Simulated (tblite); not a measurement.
**Geometry relaxation of C₂H₉N₃OSi₂ (part 1 of 2)**

The run: geometry relaxation of C₂H₉N₃OSi₂, SMILES N#CCO[Si@@H](N)N[SiH3]. Method and program: GFN2-xTB geometry optimisation, gas phase (tblite 0.8.0).

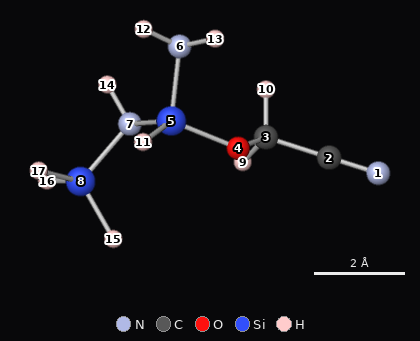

Fig. 1: The starting structure (ball-and-stick view, seen at a tilt; atoms are numbered from 1 in the order of the input).

## Input file
```
{"job": {"xc": "GFN2-xTB", "basis": "xTB", "kind": "relax"}, "charge": 0, "multiplicity": 1}
N     -4.082700     1.579900     1.193400
C     -3.140900     1.144800     0.692800
C     -1.925100     0.574200     0.063400
O     -0.937200     0.314900     1.034300
Si     0.414000    -0.516500     0.625300
N     -0.078600    -2.094600     0.325700
N      0.891500    -0.087400    -0.921400
Si     2.217200     0.965500    -0.856500
H     -1.549600     1.301700    -0.667500
H     -2.225700    -0.338900    -0.468800
H      1.455600    -0.559500     1.650100
H      0.731200    -2.709800     0.386600
H     -0.678900    -2.378800     1.108400
H      1.147900    -0.935500    -1.419700
H      1.843500     2.202800    -0.125700
H      2.552400     1.288700    -2.248000
H      3.358600     0.260500    -0.239500
```

The first line tells a small driver script what to run in tblite; the rest is the geometry in Å.

Machine: 1 CPU thread, shared host.

Launch command:
```bash
OMP_NUM_THREADS=1 python <driver script> task.json out
```

## The program's output
```
step      E/eV     max force
  0    -685.67008    2.703
  1    -685.83415    2.290
  2    -685.84036    4.090
  3    -685.96234    0.844
  4    -686.03889    1.085
  5    -686.14310    1.899
  6    -686.23146    1.353
  7    -686.29874    0.635
  8    -686.33985    0.373
  9    -686.36004    0.412
 10    -686.37818    0.380
 11    -686.39550    0.258
 12    -686.40840    0.259
 13    -686.41734    0.234
 14    -686.42388    0.229
 15    -686.43015    0.247
 16    -686.43627    0.187
 17    -686.44166    0.232
 18    -686.44631    0.195
 19    -686.45109    0.208
 20    -686.45651    0.225
 21    -686.46155    0.175
 22    -686.46515    0.138
 23    -686.46741    0.163
 24    -686.46941    0.129
 25    -686.47115    0.122
 26    -686.47280    0.083
 27    -686.47364    0.075
 28    -686.47445    0.075
 29    -686.47515    0.073
 30    -686.47620    0.079
 31    -686.47746    0.091
 32    -686.47866    0.086
 33    -686.47951    0.057
 34    -686.48020    0.063
 35    -686.48095    0.068
 36    -686.48173    0.074
 37    -686.48241    0.059
 38    -686.48306    0.069
 39    -686.48388    0.082
 40    -686.48491    0.088
 41    -686.48588    0.075
 42    -686.48658    0.070
 43    -686.48720    0.062
 44    -686.48801    0.070
 45    -686.48897    0.083
 46    -686.48976    0.071
 47    -686.49021    0.071
 48    -686.49052    0.062
 49    -686.49090    0.060
 50    -686.49149    0.056
 51    -686.49196    0.060
 52    -686.49244    0.078
 53    -686.49307    0.087
 54    -686.49388    0.080
 55    -686.49465    0.056
 56    -686.49515    0.045
 57    -686.49550    0.055
 58    -686.49592    0.072
 59    -686.49644    0.080
 60    -686.49697    0.059
 61    -686.49745    0.051
 62    -686.49794    0.101
 63    -686.49834    0.111
 64    -686.49930    0.097
 65    -686.50059    0.150
 66    -686.50158    0.130
 67    -686.50170    0.335
 68    -686.50241    0.068
 69    -686.50310    0.109
 70    -686.50416    0.208
 71    -686.50494    0.164
 72    -686.50548    0.070
 73    -686.50580    0.070
 74    -686.50608    0.102
 75    -686.50641    0.079
 76    -686.50698    0.042
 77    -686.50760    0.097
 78    -686.50816    0.101
 79    -686.50849    0.061
 80    -686.50869    0.031
 81    -686.50888    0.060
 82    -686.50910    0.092
 83    -686.50933    0.070
 84    -686.50951    0.031
 85    -686.50964    0.034
 86    -686.50980    0.075
 87    -686.51002    0.094
 88    -686.51031    0.088
 89    -686.51062    0.054
 90    -686.51097    0.054
 91    -686.51135    0.096
 92    -686.51183    0.116
 93    -686.51232    0.090
 94    -686.51277    0.064
 95    -686.51314    0.072
 96    -686.51361    0.110
 97    -686.51419    0.098
 98    -686.51487    0.069
 99    -686.51543    0.057
100    -686.51598    0.097
101    -686.51680    0.125
102    -686.51809    0.121
103    -686.51946    0.084
104    -686.52030    0.076
105    -686.52076    0.089
106    -686.52134    0.054
107    -686.52194    0.051
108    -686.52256    0.096
109    -686.52303    0.117
110    -686.52333    0.064
111    -686.52350    0.027
112    -686.52364    0.057
113    -686.52378    0.067
114    -686.52392    0.061
115    -686.52401    0.027
116    -686.52408    0.026
117    -686.52414    0.044
118    -686.52422    0.045
119    -686.52429    0.035
120    -686.52438    0.022
121    -686.52447    0.039
122    -686.52456    0.048
123    -686.52464    0.039
124    -686.52470    0.022
125    -686.52477    0.024
126    -686.52485    0.034
127    -686.52493    0.035
128    -686.52500    0.025
129    -686.52508    0.028
130    -686.52515    0.028
131    -686.52522    0.028
132    -686.52527    0.021
133    -686.52531    0.017
134    -686.52535    0.017
135    -686.52539    0.026
136    -686.52541    0.020
137    -686.52544    0.012
138    -686.52546    0.012
139    -686.52548    0.018
140    -686.52550    0.016
141    -686.52552    0.012
142    -686.52554    0.011
143    -686.52556    0.013
144    -686.52557    0.014
145    -686.52559    0.010
146    -686.52561    0.010
147    -686.52562    0.016
148    -686.52563    0.015
149    -686.52564    0.011
150    -686.52566    0.008
151    -686.52566    0.008
152    -686.52567    0.010
153    -686.52567    0.008
154    -686.52568    0.011
155    -686.52570    0.012
156    -686.52572    0.017
157    -686.52574    0.021
158    -686.52578    0.018
159    -686.52583    0.016
160    -686.52591    0.020
161    -686.52603    0.040
162    -686.52615    0.059
163    -686.52627    0.049
164    -686.52638    0.036
165    -686.52650    0.030
166    -686.52666    0.031
167    -686.52686    0.044
168    -686.52699    0.059
169    -686.52710    0.040
170    -686.52719    0.034
171    -686.52733    0.058
172    -686.52741    0.029
173    -686.52750    0.028
174    -686.52757    0.028
175    -686.52763    0.023
176    -686.52772    0.022
177    -686.52783    0.031
178    -686.52790    0.017
179    -686.52793    0.038
180    -686.52797    0.024
181    -686.52801    0.017
182    -686.52807    0.029
183    -686.52814    0.029
184    -686.52819    0.020
185    -686.52821    0.064
186    -686.52824    0.023
187    -686.52826    0.011
188    -686.52829    0.024
189    -686.52830    0.017
190    -686.52831    0.012
191    -686.52832    0.005
192    -686.52833    0.007
193    -686.52834    0.009
194    -686.52834    0.009
195    -686.52835    0.009
196    -686.52836    0.010
197    -686.52838    0.007
198    -686.52839    0.008
199    -686.52841    0.011
200    -686.52843    0.017
201    -686.52845    0.011
202    -686.52847    0.016
203    -686.52851    0.020
204    -686.52856    0.023
205    -686.52863    0.038
206    -686.52871    0.037
207    -686.52877    0.028
208    -686.52881    0.017
209    -686.52884    0.015
210    -686.52887    0.034
211    -686.52889    0.010
212    -686.52891    0.009
213    -686.52892    0.009
214    -686.52894    0.007
215    -686.52895    0.009
216    -686.52897    0.010
217    -686.52899    0.012
218    -686.52901    0.011
219    -686.52903    0.010
220    -686.52906    0.009
221    -686.52910    0.013
222    -686.52915    0.026
223    -686.52924    0.040
224    -686.52938    0.062
225    -686.52957    0.061
226    -686.52977    0.119
227    -686.52989    0.060
228    -686.53023    0.058
229    -686.53054    0.081
230    -686.53083    0.116
231    -686.53109    0.054
232    -686.53129    0.162
233    -686.53162    0.061
234    -686.53184    0.042
235    -686.53226    0.038
236    -686.53251    0.057
237    -686.53272    0.030
238    -686.53289    0.050
239    -686.53315    0.028
240    -686.53339    0.033
241    -686.53362    0.029
242    -686.53371    0.076
243    -686.53381    0.075
244    -686.53389    0.043
245    -686.53396    0.073
246    -686.53402    0.042
247    -686.53412    0.025
248    -686.53419    0.035
249    -686.53426    0.028
250    -686.53433    0.032
251    -686.53438    0.044
252    -686.53443    0.043
253    -686.53450    0.040
254    -686.53459    0.033
255    -686.53471    0.030
256    -686.53485    0.025
257    -686.53493    0.101
258    -686.53503    0.030
259    -686.53513    0.028
260    -686.53521    0.066
261    -686.53531    0.079
262    -686.53546    0.091
263    -686.53566    0.055
264    -686.53582    0.131
265    -686.53594    0.078
266    -686.53611    0.028
267    -686.53621    0.069
268    -686.53636    0.085
269    -686.53648    0.098
270    -686.53660    0.039
271    -686.53664    0.163
272    -686.53679    0.026
273    -686.53689    0.017
274    -686.53712    0.033
275    -686.53723    0.035
276    -686.53743    0.049
277    -686.53762    0.029
278    -686.53775    0.066
279    -686.53734    0.267
280    -686.53790    0.033
281    -686.53797    0.017
282    -686.53810    0.023
283    -686.53819    0.030
284    -686.53827    0.021
285    -686.53836    0.024
286    -686.53846    0.041
287    -686.53861    0.048
288    -686.53880    0.045
289    -686.53901    0.117
290    -686.53923    0.040
291    -686.53952    0.033
292    -686.53966    0.026
293    -686.53980    0.025
294    -686.53996    0.025
295    -686.54010    0.025
296    -686.54019    0.022
297    -686.54026    0.041
298    -686.54031    0.033
299    -686.54036    0.029
300    -686.54039    0.022
301    -686.54044    0.016
302    -686.54047    0.011
303    -686.54049    0.014
304    -686.54052    0.015
305    -686.54056    0.015
306    -686.54059    0.017
307    -686.54062    0.012
308    -686.54064    0.009
309    -686.54065    0.006
310    -686.54065    0.005
311    -686.54066    0.006
312    -686.54067    0.006
313    -686.54067    0.005
314    -686.54067    0.004
315    -686.54068    0.002
```

## Trajectory as extended XYZ (Å, eV, eV/Å), 12 frames, from step=0 to step=315
```
17
Properties=species:S:1:pos:R:3:forces:R:3 step=0 energy=-685.67008
N    -4.0827    1.5799    1.1934    1.0480  -0.4810  -0.5890
C    -3.1409    1.1448    0.6928   -0.0690   0.0380   0.2350
C    -1.9251    0.5742    0.0634   -0.7900   0.4970   0.5010
O    -0.9372    0.3149    1.0343    0.1570   0.1550   0.0290
Si    0.4140   -0.5165    0.6253   -0.6790   0.7730   1.8100
N    -0.0786   -2.0946    0.3257   -0.5000  -2.4400   1.0510
N     0.8915   -0.0874   -0.9214    0.4160  -0.2760  -1.5690
Si    2.2172    0.9655   -0.8565    1.3490   1.5270  -0.3890
H    -1.5496    1.3017   -0.6675   -0.0210  -0.0220  -0.0160
H    -2.2257   -0.3389   -0.4688    0.0810   0.0210   0.0860
H     1.4556   -0.5595    1.6501   -0.3240   0.5980   0.2560
H     0.7312   -2.7098    0.3866   -0.4640  -0.1940  -0.3540
H    -0.6789   -2.3788    1.1084    0.0580  -0.2450  -0.6610
H     1.1479   -0.9355   -1.4197   -0.2980   0.3020  -0.2930
H     1.8435    2.2028   -0.1257    0.0920  -0.4620  -0.1650
H     2.5524    1.2887   -2.2480   -0.0410  -0.0410   0.0580
H     3.3586    0.2605   -0.2395   -0.0150   0.2510   0.0110
17
Properties=species:S:1:pos:R:3:forces:R:3 step=28 energy=-686.47445
N    -4.0136    1.5867    1.2620   -0.0360   0.0170   0.0120
C    -3.1058    1.1470    0.7258    0.0300  -0.0030   0.0200
C    -1.9517    0.5800    0.0603    0.0110   0.0050   0.0070
O    -0.9517    0.2821    0.9899    0.0220   0.0160   0.0070
Si    0.3709   -0.6306    0.7094    0.0040   0.0310  -0.0490
N    -0.1500   -2.2549    0.4365   -0.0010  -0.0200   0.0190
N     1.2024   -0.1948   -0.7444    0.0050   0.0230  -0.0320
Si    2.3964    1.0415   -0.9257    0.0040   0.0060   0.0210
H    -1.5745    1.3081   -0.6723   -0.0020   0.0110  -0.0270
H    -2.2762   -0.3192   -0.4813    0.0130  -0.0230   0.0070
H     1.1365   -0.2847    1.8932   -0.0310  -0.0150   0.0050
H     0.5516   -2.9523    0.2489    0.0040  -0.0030  -0.0170
H    -0.8030   -2.6185    1.1127   -0.0330  -0.0410  -0.0170
H     1.0448   -0.7858   -1.5449    0.0270  -0.0320   0.0620
H     1.9086    2.2366   -0.2388    0.0140   0.0310  -0.0270
H     2.5380    1.2560   -2.3698   -0.0120  -0.0240   0.0450
H     3.6703    0.6149   -0.3283   -0.0200   0.0180  -0.0370
17
Properties=species:S:1:pos:R:3:forces:R:3 step=57 energy=-686.49550
N    -3.9939    1.6251    1.3081    0.0140  -0.0070   0.0060
C    -3.0955    1.1710    0.7674   -0.0120   0.0080  -0.0050
C    -1.9591    0.5897    0.0827    0.0190   0.0030   0.0070
O    -0.9244    0.3338    0.9860    0.0430  -0.0030  -0.0070
Si    0.3630   -0.6297    0.7313    0.0290  -0.0470   0.0030
N    -0.1900   -2.2274    0.3663   -0.0190  -0.0180   0.0040
N     1.2836   -0.2324   -0.6800   -0.0090  -0.0230  -0.0430
Si    2.3858    1.0723   -0.9495   -0.0010   0.0110  -0.0070
H    -1.6161    1.2951   -0.6884   -0.0100  -0.0070  -0.0200
H    -2.2881   -0.3354   -0.4109   -0.0040   0.0150  -0.0080
H     1.0535   -0.3565    1.9814   -0.0160  -0.0110  -0.0210
H     0.4973   -2.9325    0.1552    0.0010   0.0120   0.0060
H    -0.8907   -2.6247    0.9715   -0.0150   0.0190   0.0240
H     1.3427   -0.9768   -1.3577    0.0050   0.0230   0.0250
H     1.8171    2.2686   -0.3357    0.0060   0.0000   0.0050
H     2.4982    1.2015   -2.4058   -0.0240   0.0010  -0.0010
H     3.7095    0.7702   -0.3888   -0.0060   0.0250   0.0330
```

Timing: the GFN2-xTB geometry optimisation behind this (17 atoms in its input) took 2.5 s of wall time on one thread of Arm Neoverse V1. The machine was shared, so the time is rough.
